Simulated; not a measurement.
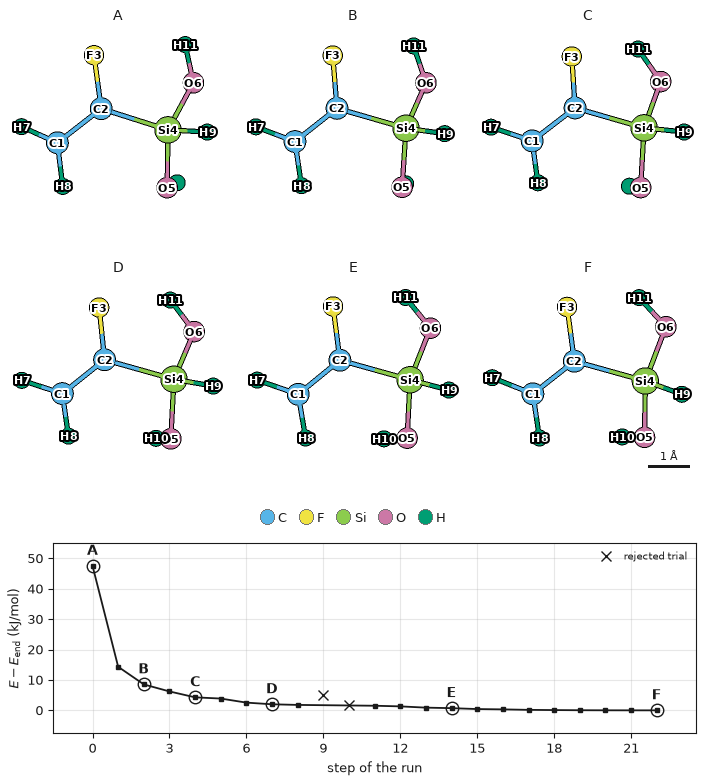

Frames of a relaxation of C₂H₅FO₂Si, marked on the history of the run. The picture is a ball-and-stick view, seen at a tilt.

The run was meant to prepare an end point of a later path (torsion) calculation, from a guessed geometry; whether the relaxed structure still is that end point isn't judged here.

These are results of an electronic-structure code, RKS LDA/def2-SVP, not measurements.

Input
```yaml
crystal:
  periodic: [false, false, false]
  atoms:
    - { symbol: C, position_ang: [1.3991, -1.4373, 0.2927] }
    - { symbol: C, position_ang: [0.5113, -0.4471, 0.7221] }
    - { symbol: F, position_ang: [0.2243, -0.4076, 2.0388] }
    - { symbol: Si, position_ang: [-0.259, 0.8291, -0.3234] }
    - { symbol: O, position_ang: [-0.4613, 0.3536, -1.925] }
    - { symbol: O, position_ang: [-1.8752, 1.1286, 0.214] }
    - { symbol: H, position_ang: [1.8233, -2.0909, 0.9831] }
    - { symbol: H, position_ang: [1.6454, -1.4788, -0.7761] }
    - { symbol: H, position_ang: [0.4162, 2.1096, -0.2252] }
    - { symbol: H, position_ang: [-1.3785, 0.2671, -2.1827] }
    - { symbol: H, position_ang: [-1.9803, 1.1167, 1.2024] }
basis:
  gaussian: { orbitals: def2-SVP }
hamiltonian:
  xc: lda
relax:
  f_tol: 0.015
  max_steps: 40
```

Run as
```bash
dft run input.yaml --threads 2 --pin off --max-ram 3072MiB --backend cpu --events-out ev --progress --plain --runs-dir out
```

What happens along the run?

Answer. H10 moves most after the best rigid fit: 0.63 Å. Largest moves by element: H 0.63 Å, O 0.35 Å, F 0.33 Å, Si 0.18 Å, C 0.15 Å. Among the contacts that change: Si4–O6 1.729 → 1.657 Å, C1–C2 1.398 → 1.334 Å, C1–H7 1.041 → 1.104 Å, C2–Si4 1.821 → 1.882 Å. Among the angles between lasting bonds that change: O5–Si4–O6 103.4° → 114.4°, O5–Si4–H9 111.7° → 103.6°, C2–Si4–O6 109.8° → 101.9°. Among other motions, groups turn about Si4–O5 by about 60°, Si4–O6 by about 35°. The energy falls by 47.5 kJ/mol in 20 accepted moves (22 points after the start). Largest force component: 3.9 eV/Å at the start, 0.013 eV/Å at the end. The line search rejected the trial steps at points 9, 10 of the run, counted from 0. From step 0 to 2: H11 moves most (0.18 Å), energy −39.0 kJ/mol. From step 2 to 4: H10 moves most (0.31 Å), energy −4.25 kJ/mol. From step 4 to 7: F3 moves most (0.13 Å), energy −2.29 kJ/mol. From step 7 to 14: F3 moves most (0.26 Å), energy −1.27 kJ/mol. From step 14 to 22: F3 moves most (0.28 Å), energy −0.72 kJ/mol.

Time and hardware: the LDA/def2-SVP relaxation behind this (11 atoms in its input) took 21 s (wall time) on 2 threads of Intel Xeon Platinum 8581C (Emerald Rapids), with a peak memory of 0.19 GiB. The host was shared with other jobs. The program was a development build.
